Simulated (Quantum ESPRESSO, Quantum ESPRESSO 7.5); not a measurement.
**1T-CoCl2, 1 layer: solver and mixing choices**

Aim: which eigensolver and mixing brings 1T-CoCl2, 1 layer to self-consistency fastest, and whether the result stays the same.

Main program and level: Quantum ESPRESSO 7.5; plane-wave DFT, PBE, GBRV ultrasoft pseudopotentials.

## (1) The starting structure

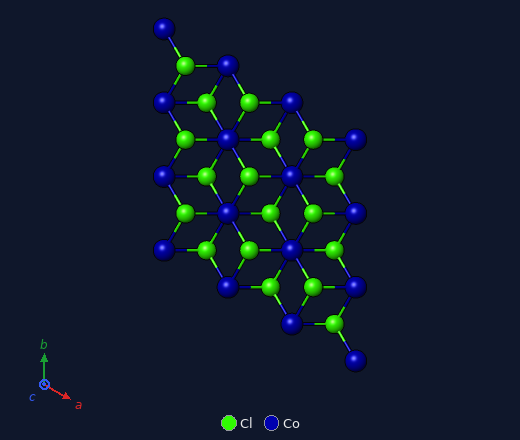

The starting structure, seen from above (chlorine green, cobalt blue). 3×3×1 cells are drawn. Some periodic images of atoms are drawn too.

The cell holds 3 atoms: 2 Cl and 1 Co. Its edges and angles: a = 3.540 Å, b = 3.540 Å, c = 18.819 Å, α = 90.0°, β = 90.0°, γ = 120.0°. It derives from CoCl2. Vacuum lies along c.

## (2) Ground state: david, local-TF mixing, beta 0.4, history 8

The first run is the reference of the series.

Contents of c0.in:

```
&control
  prefix = 'c0'
  outdir = './out'
  pseudo_dir = './pseudo'
  calculation = 'scf'
  tprnfor = .true.
/
&system
  ibrav = 0
  nat = 3
  ntyp = 2
  ecutwfc = 40
  ecutrho = 200
  occupations = 'smearing'
  smearing = 'fd'
  degauss = 0.004
  assume_isolated = 'esm'
  esm_bc = 'bc1'
  nspin = 2
  starting_magnetization(2) = 0.5
/
&electrons
  conv_thr = 1e-07
  mixing_beta = 0.4
  electron_maxstep = 80
  mixing_mode = 'local-TF'
  diagonalization = 'david'
  mixing_ndim = 8
/
ATOMIC_SPECIES
  Cl  35.4500  cl_pbe_v1.4.uspp.F.UPF
  Co  58.9332  co_pbe_v1.2.uspp.F.UPF
CELL_PARAMETERS angstrom
  3.54000000000000 0.00000000000000 0.00000000000000
  -1.77000000000000 3.06572992939691 0.00000000000000
  0.00000000000000 0.00000000000000 18.81875671820065
ATOMIC_POSITIONS crystal
  Cl  0.666666666667 0.333333333333 -0.048322977587
  Co  0.000000000000 0.000000000000 0.000000000000
  Cl  0.333333333333 0.666666666667 0.048322977587
K_POINTS automatic
  12 12 1 0 0 0
```

Run with:

```sh
$ OMP_NUM_THREADS=1 mpirun -n 4 pw.x -nk 4 -in c0.in > c0.out
```

What it wrote:

```text
Program PWSCF v.7.5 starts
[citation notice left out]

     Parallel version (MPI & OpenMP), running on       4 processor cores
     Number of MPI processes:                 4
     Threads/MPI process:                     1

     MPI processes distributed on     1 nodes
[...]
Current dimensions of program PWSCF are:
     Max number of different atomic species (ntypx) = 10
     Max number of k-points (npk) =  40000
     Max angular momentum in pseudopotentials (lmaxx) =  4
     Message from routine setup:
     using ibrav=0 with symmetry is DISCOURAGED, use correct ibrav instead

     K-points division:     npool     =       4
     Subspace diagonalization in iterative solution of the eigenvalue problem:
     a serial algorithm will be used

     G-vector sticks info
     --------------------
     sticks:   dense  smooth     PW     G-vecs:    dense   smooth      PW
     Sum         613     499    151                65645    47285    7849

     Using Slab Decomposition

     bravais-lattice index     =            0
     lattice parameter (alat)  =       6.6896  a.u.
     unit-cell volume          =    1378.2395 (a.u.)^3
     number of atoms/cell      =            3
     number of atomic types    =            2
     number of electrons       =        31.00
     number of Kohn-Sham states=           20
     kinetic-energy cutoff     =      40.0000  Ry
     charge density cutoff     =     200.0000  Ry
     scf convergence threshold =      1.0E-07
     mixing beta               =       0.4000
     number of iterations used =            8  local-TF  mixing
     Exchange-correlation= SLA  PW   PBE  PBE
                           (   1   4   3   4   0   0   0)

     Effective Screening Medium Method
     =================================
     Boundary Conditions: Vacuum-Slab-Vacuum
     total charge in unit cell        =   0.0000
     grid points for fit at edges     =        4

     celldm(1)=   6.689630  celldm(2)=   0.000000  celldm(3)=   0.000000
     celldm(4)=   0.000000  celldm(5)=   0.000000  celldm(6)=   0.000000

     crystal axes: (cart. coord. in units of alat)
               a(1) = (   1.000000   0.000000   0.000000 )
               a(2) = (  -0.500000   0.866025   0.000000 )
               a(3) = (   0.000000   0.000000   5.316033 )

     reciprocal axes: (cart. coord. in units 2 pi/alat)
               b(1) = (  1.000000  0.577350 -0.000000 )
               b(2) = (  0.000000  1.154701  0.000000 )
               b(3) = (  0.000000 -0.000000  0.188110 )

     PseudoPot. # 1 for Cl read from file:
     ./pseudo/cl_pbe_v1.4.uspp.F.UPF
     Pseudo is Ultrasoft + core correction, Zval =  7.0
     Generated by new atomic code, or converted to UPF format
     Using radial grid of  909 points,  6 beta functions with:
                l(1) =   0
                l(2) =   0
                l(3) =   1
                l(4) =   1
                l(5) =   2
                l(6) =   2
     Q(r) pseudized with  8 coefficients,  rinner =    1.300   1.300   1.300
                                                       1.300   1.300

     PseudoPot. # 2 for Co read from file:
     ./pseudo/co_pbe_v1.2.uspp.F.UPF
     Pseudo is Ultrasoft + core correction, Zval = 17.0
     Generated by new atomic code, or converted to UPF format
     Using radial grid of  863 points,  6 beta functions with:
                l(1) =   0
                l(2) =   0
                l(3) =   1
                l(4) =   1
                l(5) =   2
                l(6) =   2
     Q(r) pseudized with  8 coefficients,  rinner =    1.200   1.200   1.200
                                                       1.200   1.200

     atomic species   valence    mass     pseudopotential
     Cl                7.00    35.45000     Cl( 1.00)
     Co               17.00    58.93320     Co( 1.00)

     Starting magnetic structure
     atomic species   magnetization
     Cl              0.000
     Co              0.500

     12 Sym. Ops., with inversion, found

   Cartesian axes

     site n.     atom                  positions (alat units)
         1        Cl     tau(   1) = (   0.5000000   0.2886751  -0.2568865  )
         2        Co     tau(   2) = (   0.0000000   0.0000000   0.0000000  )
         3        Cl     tau(   3) = (  -0.0000000   0.5773503   0.2568865  )

     number of k points=    19  Fermi-Dirac smearing, width (Ry)=  0.0040
                       cart. coord. in units 2pi/alat
        k(    1) = (   0.0000000   0.0000000   0.0000000), wk =   0.0069444
        k(    2) = (   0.0000000   0.0962250   0.0000000), wk =   0.0416667
        k(    3) = (   0.0000000   0.1924501   0.0000000), wk =   0.0416667
        k(    4) = (   0.0000000   0.2886751   0.0000000), wk =   0.0416667
        k(    5) = (   0.0000000   0.3849002   0.0000000), wk =   0.0416667
        k(    6) = (   0.0000000   0.4811252   0.0000000), wk =   0.0416667
        k(    7) = (   0.0000000  -0.5773503   0.0000000), wk =   0.0208333
        k(    8) = (   0.0833333   0.1443376   0.0000000), wk =   0.0416667
        k(    9) = (   0.0833333   0.2405626   0.0000000), wk =   0.0833333
        k(   10) = (   0.0833333   0.3367877   0.0000000), wk =   0.0833333
[...]
k(   19) = (   0.3333333   0.5773503   0.0000000), wk =   0.0138889

     Dense  grid:    65645 G-vectors     FFT dimensions: (  32,  32, 162)

     Smooth grid:    47285 G-vectors     FFT dimensions: (  27,  27, 144)

     Estimated max dynamical RAM per process >     142.63 MB

     Estimated total dynamical RAM >     474.36 MB

     Check: negative core charge=   -0.000008
     Generating pointlists ...
     new r_m :   0.2607 (alat units)  1.7438 (a.u.) for type    1
     new r_m :   0.2607 (alat units)  1.7438 (a.u.) for type    2

     Initial potential from superposition of free atoms

     starting charge      30.0000, renormalised to      31.0000

     negative rho (up, down):  1.571E-02 1.606E-02
     Starting wfcs are   21 randomized atomic wfcs

     total cpu time spent up to now is        2.4 secs

     per-process dynamical memory:    73.5 Mb

     Self-consistent Calculation

     iteration #  1     ecut=    40.00 Ry     beta= 0.40
     Davidson diagonalization with overlap
     ethr =  1.00E-02,  avg # of iterations = 10.1

     negative rho (up, down):  2.161E-02 2.332E-02

     total cpu time spent up to now is        9.5 secs

     total energy              =    -364.43100904 Ry
     estimated scf accuracy    <       4.22467828 Ry

     total magnetization       =     4.19 Bohr mag/cell
[...]
absolute magnetization    =     1.17 Bohr mag/cell

     iteration # 12     ecut=    40.00 Ry     beta= 0.40
[...]
negative rho (up, down):  1.935E-02 1.884E-02

[...]
total energy              =    -365.09605271 Ry
     estimated scf accuracy    <       0.02602998 Ry

     total magnetization       =     0.87 Bohr mag/cell
     absolute magnetization    =     0.89 Bohr mag/cell

     iteration # 13     ecut=    40.00 Ry     beta= 0.40
[...]
negative rho (up, down):  1.882E-02 1.817E-02

[...]
total energy              =    -365.09995400 Ry
     estimated scf accuracy    <       0.00165796 Ry

     total magnetization       =     1.00 Bohr mag/cell
     absolute magnetization    =     1.02 Bohr mag/cell

     iteration # 14     ecut=    40.00 Ry     beta= 0.40
[...]
c_bands:  2 eigenvalues not converged
     c_bands:  1 eigenvalues not converged
     c_bands:  3 eigenvalues not converged
     c_bands:  2 eigenvalues not converged
     c_bands:  1 eigenvalues not converged
     c_bands:  1 eigenvalues not converged
     c_bands:  1 eigenvalues not converged
     c_bands:  2 eigenvalues not converged
     c_bands:  2 eigenvalues not converged
[...]
negative rho (up, down):  1.738E-02 1.682E-02

[...]
total energy              =    -365.09926594 Ry
     estimated scf accuracy    <       0.00967477 Ry

     total magnetization       =     1.00 Bohr mag/cell
     absolute magnetization    =     1.03 Bohr mag/cell

[...]
iteration # 20     ecut=    40.00 Ry     beta= 0.40
[...]
negative rho (up, down):  1.550E-02 1.494E-02

[...]
total energy              =    -365.10130693 Ry
     estimated scf accuracy    <       0.00007416 Ry

     total magnetization       =     1.00 Bohr mag/cell
     absolute magnetization    =     1.04 Bohr mag/cell

     iteration # 21     ecut=    40.00 Ry     beta= 0.40
[...]
negative rho (up, down):  1.522E-02 1.469E-02

[...]
total energy              =    -365.10138181 Ry
     estimated scf accuracy    <       0.00000553 Ry

     total magnetization       =     1.00 Bohr mag/cell
     absolute magnetization    =     1.04 Bohr mag/cell

     iteration # 22     ecut=    40.00 Ry     beta= 0.40
[...]
c_bands:  1 eigenvalues not converged
     c_bands:  1 eigenvalues not converged
[...]
negative rho (up, down):  1.507E-02 1.457E-02

[...]
total energy              =    -365.10142666 Ry
     estimated scf accuracy    <       0.00000509 Ry

     total magnetization       =     1.00 Bohr mag/cell
     absolute magnetization    =     1.04 Bohr mag/cell

     iteration # 23     ecut=    40.00 Ry     beta= 0.40
[...]
negative rho (up, down):  1.499E-02 1.449E-02

[...]
total energy              =    -365.10146246 Ry
     estimated scf accuracy    <       0.00000303 Ry

     total magnetization       =     1.00 Bohr mag/cell
     absolute magnetization    =     1.04 Bohr mag/cell

     iteration # 24     ecut=    40.00 Ry     beta= 0.40
[...]
negative rho (up, down):  1.500E-02 1.451E-02

[...]
total energy              =    -365.10144822 Ry
     estimated scf accuracy    <       0.00000042 Ry

     total magnetization       =     1.00 Bohr mag/cell
     absolute magnetization    =     1.04 Bohr mag/cell

     iteration # 25     ecut=    40.00 Ry     beta= 0.40
[...]
negative rho (up, down):  1.500E-02 1.451E-02

[...]
total energy              =    -365.10144941 Ry
     estimated scf accuracy    <       0.00000017 Ry

     total magnetization       =     1.00 Bohr mag/cell
     absolute magnetization    =     1.04 Bohr mag/cell

     iteration # 26     ecut=    40.00 Ry     beta= 0.40
[...]
negative rho (up, down):  1.500E-02 1.451E-02

[...]
total energy              =    -365.10144804 Ry
     estimated scf accuracy    <       0.00000012 Ry

     total magnetization       =     1.00 Bohr mag/cell
     absolute magnetization    =     1.04 Bohr mag/cell

     iteration # 27     ecut=    40.00 Ry     beta= 0.40
[...]
negative rho (up, down):  1.500E-02 1.451E-02

     Magnetic moment per site  (integrated on atomic sphere of radius R)
     atom   1 (R=0.261)  charge=  4.8341  magn=  0.0541
     atom   2 (R=0.261)  charge= 15.0586  magn=  0.8481
     atom   3 (R=0.261)  charge=  4.8341  magn=  0.0541

[...]
End of self-consistent calculation

 ------ SPIN UP ------------

          k = 0.0000 0.0000 0.0000 (  5927 PWs)   bands (ev):

  -100.5813 -64.0799 -64.0799 -63.5177 -23.5086 -20.8425 -11.6563 -11.6563
   -11.1905  -8.4409  -8.4409  -8.2946  -7.0488  -7.0488  -5.8767  -4.5702
    -4.5702  -1.1234  -0.6592  -0.4075

          k = 0.0000 0.0962 0.0000 (  5909 PWs)   bands (ev):

  -100.5813 -64.0803 -64.0800 -63.5176 -23.4456 -20.8623 -11.7330 -11.6252
   -11.1708  -8.7871  -8.6108  -8.1797  -6.9333  -6.9164  -5.8804  -4.7446
    -4.6215  -0.9584  -0.5583  -0.2653

          k = 0.0000 0.1925 0.0000 (  5883 PWs)   bands (ev):

  -100.5812 -64.0813 -64.0802 -63.5175 -23.2632 -20.9237 -11.9203 -11.5341
   -11.1647  -9.4096  -8.9778  -7.9450  -6.7542  -6.7052  -5.9651  -5.1248
    -4.7066  -0.5519  -0.2778   0.1310

          k = 0.0000 0.2887 0.0000 (  5886 PWs)   bands (ev):

  -100.5812 -64.0826 -64.0806 -63.5174 -22.9818 -21.0323 -12.1865 -11.3892
   -11.3035  -9.7502  -9.3854  -7.8531  -6.6997  -6.5190  -6.1919  -5.4043
    -4.7078  -0.1434   0.1776   0.4852

          k = 0.0000 0.3849 0.0000 (  5878 PWs)   bands (ev):

  -100.5811 -64.0840 -64.0809 -63.5172 -22.6382 -21.1928 -12.5664 -11.4752
   -11.2034  -9.7675  -9.6853  -8.0383  -6.7730  -6.4811  -6.4315  -5.3950
    -4.6159  -0.0711   0.8033   0.8964

          k = 0.0000 0.4811 0.0000 (  5878 PWs)   bands (ev):

  -100.5811 -64.0850 -64.0812 -63.5171 -22.2944 -21.3950 -12.9308 -11.5152
   -11.0064 -10.0815  -9.4921  -8.3151  -6.8712  -6.6797  -6.4996  -5.2289
    -4.5158  -0.0430   1.1034   1.7833

[...]
the Fermi energy is    -5.0024 ev

!    total energy              =    -365.10144371 Ry
     estimated scf accuracy    <       0.00000006 Ry
     smearing contrib. (-TS)   =      -0.00127548 Ry
     internal energy E=F+TS    =    -365.10016823 Ry

     The total energy is F=E-TS. E is the sum of the following terms:
     one-electron contribution =     295.42998266 Ry
     hartree contribution      =    -150.28260202 Ry
     xc contribution           =     -51.76878323 Ry
     ewald contribution        =    -458.47876564 Ry

     total magnetization       =     1.00 Bohr mag/cell
     absolute magnetization    =     1.04 Bohr mag/cell

     convergence has been achieved in  27 iterations

     negative rho (up, down):  1.500E-02 1.451E-02

     Forces acting on atoms (cartesian axes, Ry/au):

     atom    1 type  1   force =     0.00000000    0.00000000   -0.12370502
     atom    2 type  2   force =     0.00000000   -0.00000000    0.00000000
     atom    3 type  1   force =     0.00000000   -0.00000000    0.12370502

     Total force =     0.174945     Total SCF correction =     0.000676

[...]
=------------------------------------------------------------------------------=
   JOB DONE.
=------------------------------------------------------------------------------=
[...]
```

Elapsed: 2.6 min, on 4 MPI ranks of Arm Neoverse N1, shared host; peak memory 0.66 GiB; 10 min of CPU time.

This step gave:

| Property | Result |
| --- | --- |
| free energy | -4967.4582 eV |
| energy at zero smearing | -4967.4495 eV |
| Fermi energy | -5.002 eV |
| magnetization | 1 μB |
| absolute magnetization | 1.04 μB |
| site moments | 0.0541, 0.8481, 0.0541 μB |
| vacuum line at the lower end of the cell, over the Fermi level | 5.002 eV |
| vacuum line at the upper end of the cell, over the Fermi level | 5.002 eV |

Electrostatic potential energy of an electron; zero at the Fermi level. Potential energy, planar mean against z:

```csv
z (Å),"potential energy, planar mean (eV)"
-9,5.00
-8,5.00
-7,5.00
-6,5.00
-5,5.00
-4,5.00
-3,4.96
-2,3.84
-1,-13.3
0,-14.9
1,-13.3
2,3.84
3,4.96
4,5.00
5,5.00
6,5.00
7,5.00
8,5.00
9,5.00
```

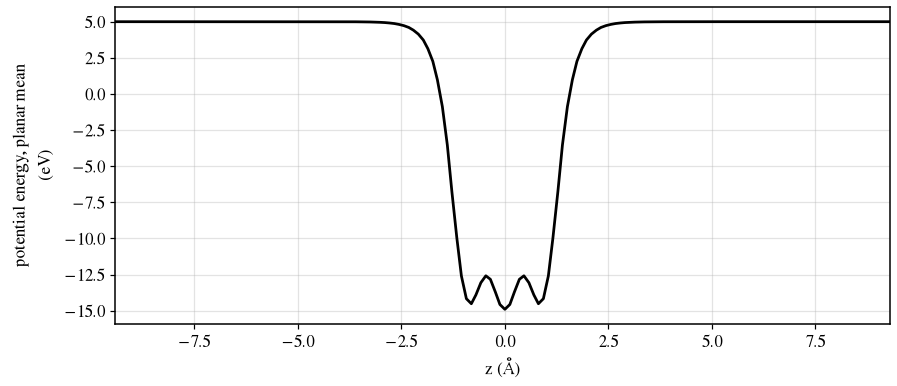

Potential energy, planar mean against z.

The program's own clock; routines nest. Time by routine:

```csv
routine,wall time (s),calls
PWSCF,155.8,1
electrons,152.5,1
c_bands,104.2,27
cegterg,83.4,270
h_psi,67.04,1932
fftw,64.15,36400
vloc_psi,59.05,1932
sum_band,21.43,27
mix_rho,15.51,27
ffts,9.42,3308
newd,5.97,28
v_of_rho,5.26,28
calbec,5.15,2242
add_vuspsi,3.99,1932
```

The vacuum levels are read from the outermost 0.7 Å of the cell on either side.

The run needed 27 iterations to bring the estimated error under 1e-07 Ry; the largest force on any atom, held or free, is 3.18 eV/Å, so this geometry is far from relaxed and its levels are not those of the real material. The cell keeps a moment of 1.0 μB.

Inside the slab this potential holds the local part of the pseudopotentials, which can be repulsive at the nuclei; only its value in the vacuum has a meaning of its own.

(Part 1 of 6 ends here.)

[Logs are printed without paths, hosts, clocks, repeated set-up lines and the standing remarks that a program may print on its own settings, such as how far it seeks lower states.]

[Hosts, paths, dates, database ids (printed as entryN), source tags and the programs' standing remarks are cut or masked in the printed files.]

[Maps of the electrostatic potential energy from the unnamed code leave out the sawtooth potential of an applied field or a dipole correction, so their vacuum need not be flat; planar profiles and work functions include it.]
